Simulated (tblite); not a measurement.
**Run report: C₆H₁₃AlFO (charge −1), geometry relaxation (part 1 of 4)**

The run: geometry relaxation of C₆H₁₃AlFO, charge −1. Method and program: GFN2-xTB geometry optimisation, gas phase (tblite 0.8.0).

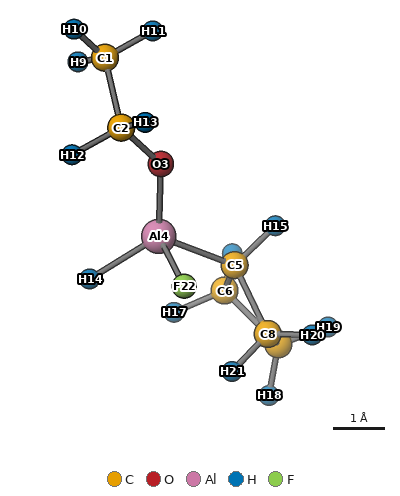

Fig. 1: The starting structure (ball-and-stick view, seen at an oblique angle; atoms are numbered from 1 in the order of the input). Sticks mark near contacts. Bond lengths as drawn: Al–C 1.94 Å, Al–F 1.86 Å, Al–H 1.61 Å, Al–O 1.71 Å, C–C 1.53 to 1.55 Å, C–H 1.07 to 1.13 Å and C–O 1.37 Å.

Input file:
```
{"job": {"kind": "relax", "xc": "GFN2-xTB", "basis": "xTB"}, "charge": -1, "multiplicity": 1}
C      4.036300     0.001400    -0.146200
C      2.938200    -0.804700    -0.853500
O      1.695900    -0.287100    -0.608300
Al     0.213800    -0.723800     0.124000
C     -1.307700     0.482900     0.167200
C     -2.126300     0.692800     1.460500
C     -3.407900     0.730100     0.624900
C     -2.630800     0.041200    -0.499500
H      3.881700     0.002600     0.949300
H      5.011500    -0.404500    -0.345600
H      3.984200     1.046500    -0.498100
H      2.997100    -1.871600    -0.483100
H      3.132800    -0.830000    -1.902500
H      0.157200    -2.188800     0.798800
H     -1.024700     1.487000    -0.254100
H     -1.878700     1.579800     2.102000
H     -2.084200    -0.184200     2.131800
H     -4.306100     0.212900     1.038700
H     -3.684300     1.761600     0.370600
H     -2.825900     0.366500    -1.528200
H     -2.789600    -1.050100    -0.465700
F     -0.324200    -1.580600    -1.433100
```

The first line tells a small driver script what to run in tblite; the rest is the geometry in Å.

Launch command:
```bash
OMP_NUM_THREADS=1 python <driver script> task.json out
```

What the program printed:
```
step      E/eV     max force
  0    -806.93026    4.422
  1    -807.30201    3.354
  2    -807.62425    1.886
  3    -807.71114    1.614
  4    -807.91352    0.853
  5    -807.95771    0.652
  6    -807.99351    0.459
  7    -808.00516    0.376
  8    -808.02243    0.261
  9    -808.03603    0.268
 10    -808.04397    0.152
 11    -808.04803    0.153
 12    -808.05225    0.173
 13    -808.05743    0.216
 14    -808.06324    0.232
 15    -808.06960    0.228
 16    -808.07736    0.213
 17    -808.08759    0.264
 18    -808.09978    0.322
 19    -808.11201    0.348
 20    -808.12397    0.321
 21    -808.13603    0.291
 22    -808.14734    0.260
 23    -808.15564    0.223
 24    -808.16108    0.160
 25    -808.16539    0.182
 26    -808.17001    0.181
 27    -808.17554    0.191
 28    -808.18183    0.176
 29    -808.18848    0.196
 30    -808.19502    0.190
 31    -808.20087    0.187
 32    -808.20544    0.165
 33    -808.20896    0.133
 34    -808.21274    0.158
 35    -808.21826    0.172
 36    -808.22363    0.174
 37    -808.22800    0.156
 38    -808.23135    0.173
 39    -808.23433    0.169
 40    -808.23793    0.161
 41    -808.24216    0.163
 42    -808.24679    0.148
 43    -808.25150    0.146
 44    -808.25654    0.158
 45    -808.26263    0.166
 46    -808.27050    0.183
 47    -808.27944    0.199
 48    -808.28700    0.171
 49    -808.29196    0.208
 50    -808.29195    0.199
 51    -808.29851    0.157
 52    -808.30123    0.124
 53    -808.30478    0.078
 54    -808.30597    0.074
 55    -808.30763    0.128
 56    -808.30903    0.118
 57    -808.31130    0.093
 58    -808.31315    0.105
 59    -808.31537    0.107
 60    -808.31754    0.125
 61    -808.31920    0.124
 62    -808.32031    0.094
 63    -808.32146    0.081
 64    -808.32276    0.079
 65    -808.32444    0.091
 66    -808.32619    0.102
 67    -808.32787    0.085
 68    -808.32898    0.067
 69    -808.33021    0.060
 70    -808.33120    0.057
 71    -808.33192    0.059
 72    -808.33257    0.063
 73    -808.33340    0.067
 74    -808.33445    0.073
 75    -808.33553    0.075
 76    -808.33652    0.077
 77    -808.33749    0.084
 78    -808.33857    0.070
 79    -808.33955    0.057
 80    -808.34029    0.055
 81    -808.34081    0.050
 82    -808.34127    0.046
 83    -808.34172    0.044
 84    -808.34217    0.047
 85    -808.34261    0.053
 86    -808.34300    0.040
 87    -808.34333    0.034
 88    -808.34361    0.035
 89    -808.34391    0.041
 90    -808.34427    0.046
 91    -808.34471    0.058
 92    -808.34516    0.065
 93    -808.34555    0.036
 94    -808.34588    0.053
 95    -808.34621    0.058
 96    -808.34652    0.053
 97    -808.34679    0.043
 98    -808.34699    0.031
 99    -808.34717    0.027
100    -808.34732    0.028
101    -808.34746    0.023
102    -808.34755    0.018
103    -808.34762    0.020
104    -808.34769    0.022
105    -808.34778    0.023
106    -808.34789    0.026
107    -808.34800    0.020
108    -808.34811    0.021
109    -808.34826    0.027
110    -808.34855    0.053
111    -808.34913    0.083
112    -808.35023    0.106
113    -808.35185    0.098
114    -808.35145    0.191
115    -808.35524    0.148
116    -808.35695    0.105
117    -808.35925    0.095
118    -808.36081    0.081
119    -808.36310    0.143
120    -808.36606    0.148
121    -808.36820    0.111
122    -808.37079    0.119
123    -808.36326    0.284
124    -808.37476    0.120
125    -808.37628    0.117
126    -808.37767    0.071
127    -808.37856    0.055
128    -808.37925    0.052
129    -808.38066    0.068
130    -808.38155    0.059
131    -808.38276    0.060
132    -808.38367    0.061
133    -808.38460    0.058
134    -808.38584    0.065
135    -808.38728    0.078
136    -808.38849    0.080
137    -808.38925    0.066
138    -808.39002    0.064
139    -808.39066    0.062
140    -808.39123    0.054
141    -808.39162    0.049
142    -808.39203    0.039
143    -808.39233    0.037
144    -808.39261    0.038
145    -808.39289    0.038
146    -808.39320    0.033
147    -808.39344    0.029
148    -808.39358    0.022
149    -808.39368    0.022
150    -808.39381    0.023
151    -808.39401    0.026
152    -808.39421    0.025
153    -808.39434    0.026
154    -808.39444    0.028
155    -808.39455    0.028
156    -808.39471    0.026
157    -808.39492    0.030
158    -808.39517    0.028
159    -808.39543    0.029
160    -808.39570    0.030
161    -808.39597    0.038
162    -808.39624    0.039
163    -808.39651    0.030
164    -808.39678    0.029
165    -808.39705    0.026
166    -808.39729    0.031
167    -808.39751    0.031
168    -808.39772    0.030
169    -808.39794    0.028
170    -808.39815    0.029
171    -808.39833    0.027
172    -808.39848    0.029
173    -808.39860    0.021
174    -808.39869    0.016
175    -808.39875    0.017
176    -808.39879    0.013
177    -808.39884    0.013
178    -808.39888    0.013
179    -808.39890    0.007
```

Trajectory as extended XYZ (Å, eV, eV/Å), 37 of the 180 frames kept, from step=0 to step=179:
```
22
Properties=species:S:1:pos:R:3:forces:R:3 step=0 energy=-806.93026
C     4.0363    0.0014   -0.1462   -0.3920   0.6240   0.3760
C     2.9382   -0.8047   -0.8535    0.0530  -0.6070   1.4800
O     1.6959   -0.2871   -0.6083    0.2400   0.3240   0.9010
Al    0.2138   -0.7238    0.1240    0.1090  -3.1060  -3.1460
C    -1.3077    0.4829    0.1672   -0.5110   1.4630   0.4990
C    -2.1263    0.6928    1.4605    0.0860   0.4990   0.7870
C    -3.4079    0.7301    0.6249   -0.2370  -0.0540   0.3090
C    -2.6308    0.0412   -0.4995   -0.2350  -0.3950  -0.1350
H     3.8817    0.0026    0.9493   -0.0600  -0.0190  -0.5430
H     5.0115   -0.4045   -0.3456    0.4140  -0.1390  -0.1690
H     3.9842    1.0465   -0.4981    0.1100  -0.4060   0.1890
H     2.9971   -1.8716   -0.4831   -0.0080   0.6360  -0.2730
H     3.1328   -0.8300   -1.9025    0.1470   0.0590  -1.0360
H     0.1572   -2.1888    0.7988    0.2290   0.8030   0.8230
H    -1.0247    1.4870   -0.2541   -0.3930  -0.3810   0.2440
H    -1.8787    1.5798    2.1020   -0.2770  -0.4100  -0.4920
H    -2.0842   -0.1842    2.1318   -0.0570   0.1910  -0.3700
H    -4.3061    0.2129    1.0387    0.4600   0.2540  -0.2460
H    -3.6843    1.7616    0.3706   -0.0180  -0.1690   0.0130
H    -2.8259    0.3665   -1.5282    0.0920   0.0350   0.2190
H    -2.7896   -1.0501   -0.4657    0.3160   0.4040   0.0000
F    -0.3242   -1.5806   -1.4331   -0.0670   0.3940   0.5710
22
Properties=species:S:1:pos:R:3:forces:R:3 step=5 energy=-807.95771
C     4.0578    0.0059   -0.1406   -0.1360   0.2490   0.1690
C     2.9574   -0.7959   -0.8244   -0.1680  -0.3260   0.5390
O     1.7246   -0.2755   -0.4845   -0.2680  -0.3500  -0.0870
Al    0.1566   -0.9307   -0.1358   -0.0320   0.0960  -0.1040
C    -1.2905    0.4934    0.1925   -0.2240   0.5250  -0.1740
C    -2.1323    0.7127    1.4811    0.3610   0.0850   0.1420
C    -3.4051    0.7378    0.6420   -0.0260  -0.0900  -0.0020
C    -2.6244    0.0567   -0.4772    0.0030  -0.2580  -0.2040
H     3.8712    0.0053    0.9364    0.1220  -0.0380  -0.1540
H     5.0375   -0.4023   -0.3556    0.1900  -0.0320   0.0030
H     3.9953    1.0373   -0.4872    0.1240  -0.0130   0.0250
H     3.0096   -1.8516   -0.4862    0.1500   0.1740  -0.0960
H     3.1285   -0.8129   -1.9091   -0.1400   0.1760  -0.1300
H     0.2018   -2.1069    0.9385    0.0460   0.2280   0.0160
H    -1.0749    1.5045   -0.2276    0.0480  -0.2760   0.2000
H    -1.9109    1.6002    2.0956   -0.0640  -0.1930  -0.1240
H    -2.0882   -0.1774    2.1078   -0.0250   0.0180   0.1250
H    -4.2915    0.2191    1.0331    0.0860   0.0250   0.0070
H    -3.6932    1.7531    0.3694   -0.0370   0.0960   0.0030
H    -2.8221    0.3824   -1.5013    0.0330   0.0900   0.0460
H    -2.7427   -1.0297   -0.4559    0.0290   0.0610   0.0690
F    -0.4063   -1.6455   -1.5612   -0.0720  -0.2470  -0.2670
22
Properties=species:S:1:pos:R:3:forces:R:3 step=10 energy=-808.04397
C     4.0566    0.0193   -0.1315   -0.0260  -0.0160   0.0200
C     2.9450   -0.8039   -0.7943    0.0710   0.0200  -0.1060
O     1.6835   -0.3615   -0.4785    0.0930  -0.0340   0.0630
Al    0.1053   -0.9478   -0.1970   -0.0480  -0.0550   0.0440
C    -1.2992    0.5094    0.1738    0.0970  -0.0800   0.0100
C    -2.1149    0.7063    1.4798   -0.0330  -0.0170  -0.0370
C    -3.3960    0.7344    0.6443   -0.0270  -0.0140  -0.0030
C    -2.6279    0.0563   -0.4871    0.0400   0.0900   0.0150
H     3.8991    0.0068    0.9420    0.0190   0.0720   0.0970
H     5.0434   -0.3955   -0.3508   -0.1250  -0.0120  -0.0330
H     4.0216    1.0479   -0.4827   -0.0290   0.0250   0.0350
H     3.0544   -1.8547   -0.4859    0.1140  -0.0160  -0.0060
H     3.0885   -0.7712   -1.8872    0.0410  -0.0020  -0.0520
H     0.2107   -2.0324    0.9559   -0.1450   0.0350  -0.0270
H    -1.0663    1.5153   -0.2084   -0.0260   0.0370  -0.0360
H    -1.9138    1.5910    2.0866    0.0820   0.0740   0.0080
H    -2.0818   -0.1706    2.1288    0.0600  -0.0280  -0.0410
H    -4.2748    0.2185    1.0413   -0.0640  -0.0690   0.0560
H    -3.6930    1.7524    0.3762    0.0350   0.0060   0.0380
H    -2.8221    0.4016   -1.5027   -0.0730  -0.0500  -0.0270
H    -2.7267   -1.0307   -0.4445   -0.0150   0.0920  -0.0760
F    -0.4334   -1.7109   -1.6284   -0.0400  -0.0550   0.0580
22
Properties=species:S:1:pos:R:3:forces:R:3 step=15 energy=-808.06960
C     4.0446    0.0321   -0.1162    0.0600   0.0130  -0.0500
C     2.9569   -0.8074   -0.7976    0.0010   0.0150   0.0550
O     1.6849   -0.4227   -0.4616   -0.0170  -0.0650  -0.0320
Al    0.0870   -0.9624   -0.2076   -0.0090   0.0220  -0.0210
C    -1.2934    0.5153    0.1629   -0.0750   0.0240  -0.0990
C    -2.1036    0.7043    1.4752    0.0360  -0.0090  -0.0310
C    -3.3968    0.7283    0.6523    0.0710   0.0380   0.0290
C    -2.6274    0.0755   -0.4946   -0.1160  -0.0500  -0.0080
H     3.9145    0.0307    0.9655   -0.0780  -0.0480  -0.0980
H     5.0136   -0.3992   -0.3598    0.1170   0.0530   0.0380
H     4.0180    1.0612   -0.4652   -0.0570   0.0400   0.0010
H     3.1199   -1.8572   -0.4990    0.0220   0.0080  -0.0870
H     3.0919   -0.7525   -1.8964    0.0610   0.0160   0.1440
H     0.1481   -2.0009    0.9575   -0.1310  -0.1340   0.1300
H    -1.0660    1.5245   -0.2119    0.0200   0.0650  -0.0380
H    -1.8871    1.5956    2.0742   -0.0080  -0.0540  -0.0180
H    -2.0549   -0.1745    2.1209    0.0500   0.0090  -0.0260
H    -4.2751    0.2011    1.0559    0.1330   0.0630  -0.0590
H    -3.6854    1.7524    0.3978   -0.0670  -0.0240   0.0580
H    -2.8476    0.4006   -1.5131   -0.0010   0.1340   0.0290
H    -2.7269   -1.0071   -0.4675    0.0090  -0.1240   0.0170
F    -0.4573   -1.7572   -1.6219   -0.0220   0.0070   0.0650
22
Properties=species:S:1:pos:R:3:forces:R:3 step=20 energy=-808.12397
C     4.0400    0.0672   -0.1014   -0.0610  -0.0040   0.0570
C     2.9915   -0.8173   -0.7863   -0.0010  -0.0840  -0.0410
O     1.6885   -0.5834   -0.4359   -0.0170  -0.0570   0.0410
Al    0.0454   -0.9937   -0.2074    0.0510  -0.1540   0.1470
C    -1.3006    0.5401    0.0926    0.1190   0.0250   0.0360
C    -2.0543    0.6966    1.4432    0.0510   0.0270  -0.0260
C    -3.3744    0.7262    0.6726   -0.0580  -0.0490  -0.0370
C    -2.6584    0.0991   -0.5192    0.1670   0.0700  -0.0350
H     3.9071    0.0564    0.9765   -0.0220  -0.0900   0.0520
H     5.0079   -0.3642   -0.3571    0.1180   0.2810   0.1010
H     3.9796    1.1035   -0.4310    0.0060  -0.0860  -0.0750
H     3.2689   -1.8615   -0.5637   -0.0940  -0.0670   0.0970
H     3.1326   -0.7025   -1.8711   -0.0930   0.0830  -0.1920
H    -0.0637   -1.9989    1.0156    0.0040   0.0760  -0.0090
H    -1.0672    1.5646   -0.2475   -0.0960  -0.1010  -0.1170
H    -1.8259    1.5843    2.0418    0.0150  -0.0280  -0.0030
H    -1.9663   -0.1843    2.0828    0.0360  -0.0150  -0.0910
H    -4.2290    0.1794    1.0767   -0.0640  -0.0930   0.1540
H    -3.6990    1.7505    0.4712    0.0230   0.0200  -0.0510
H    -2.9134    0.4606   -1.5178   -0.0350   0.0340   0.0310
H    -2.7308   -0.9934   -0.5135   -0.0450   0.1800   0.0120
F    -0.5204   -1.8494   -1.5713   -0.0060   0.0320  -0.0500
22
Properties=species:S:1:pos:R:3:forces:R:3 step=25 energy=-808.16539
C     4.0292    0.0770   -0.0889   -0.0200  -0.0380  -0.0240
C     3.0082   -0.8381   -0.7927    0.0210   0.0270  -0.0330
O     1.6957   -0.6752   -0.4147    0.0520  -0.0040   0.0230
Al    0.0370   -1.0369   -0.1838   -0.0640   0.0870  -0.0710
C    -1.2880    0.5522    0.0599   -0.0050  -0.0950  -0.0440
C    -2.0215    0.6974    1.4197   -0.0160  -0.0190  -0.0230
C    -3.3637    0.7207    0.6836    0.0460   0.0280   0.0130
C    -2.6568    0.1253   -0.5323   -0.0740   0.0060   0.0360
H     3.8878    0.0443    0.9877   -0.0550   0.0120   0.0170
H     5.0369   -0.2732   -0.3245   -0.0630   0.0070   0.0350
H     3.9472    1.1066   -0.4292   -0.1570   0.0210   0.0530
H     3.3155   -1.8769   -0.5839    0.0130  -0.0100  -0.0750
H     3.1264   -0.6672   -1.8818   -0.1050  -0.0990   0.1110
H    -0.1670   -1.9919    1.0573    0.0880   0.0430   0.0130
H    -1.0810    1.5693   -0.3006    0.0920   0.0450  -0.0470
H    -1.7916    1.5741    2.0275    0.0570   0.0630   0.0520
H    -1.9114   -0.1952    2.0370    0.0290  -0.0360  -0.0190
H    -4.2009    0.1556    1.1137    0.0790  -0.0020   0.0080
H    -3.7041    1.7445    0.4974    0.0050  -0.0260   0.0110
H    -2.9474    0.5082   -1.5129    0.0350   0.0200  -0.0070
H    -2.7418   -0.9592   -0.5366   -0.0140  -0.0670  -0.0660
F    -0.5506   -1.8812   -1.5522    0.0540   0.0350   0.0380
22
Properties=species:S:1:pos:R:3:forces:R:3 step=30 energy=-808.19502
C     3.9930    0.0855   -0.0717   -0.1020   0.0670   0.0330
C     3.0163   -0.8645   -0.7901   -0.1000  -0.0700   0.0940
O     1.7075   -0.7671   -0.3755   -0.0700   0.0470   0.0560
Al    0.0255   -1.0358   -0.1859    0.1250  -0.1020   0.0960
C    -1.2828    0.5554    0.0145    0.0380   0.1100   0.0130
C    -1.9765    0.7015    1.3978    0.0770   0.0160  -0.0330
C    -3.3380    0.7186    0.7025    0.0060  -0.0370  -0.0300
C    -2.6711    0.1431   -0.5441    0.1090  -0.0400  -0.0750
H     3.8436    0.0396    1.0057   -0.0920  -0.0460  -0.0450
H     5.0271   -0.1902   -0.2841   -0.0700  -0.0360  -0.0820
H     3.8363    1.1129   -0.3960   -0.0680  -0.0150   0.0370
H     3.3735   -1.8975   -0.6350    0.0090  -0.0040   0.0590
H     3.0675   -0.6748   -1.8721    0.1140   0.0660  -0.0870
H    -0.2070   -1.9442    1.0907    0.0830   0.0440  -0.0170
H    -1.0511    1.5661   -0.3638   -0.0400  -0.0520   0.0510
H    -1.7309    1.5722    2.0223    0.0130  -0.1470  -0.1190
H    -1.8465   -0.2130    1.9838    0.0350   0.1070   0.0200
H    -4.1410    0.1283    1.1597    0.0020   0.0340  -0.0070
H    -3.7041    1.7339    0.5279   -0.0140   0.0140   0.0650
H    -2.9659    0.5571   -1.5114   -0.0500   0.0390   0.0310
H    -2.7633   -0.9427   -0.5927   -0.0010   0.0330   0.0220
F    -0.5540   -1.9044   -1.5325   -0.0040  -0.0270  -0.0800
```

Timing: the GFN2-xTB geometry optimisation behind this (22 atoms in its input) took 2.4 s (wall time) on one thread of Intel Xeon 6975P-C. The host was shared with other jobs.
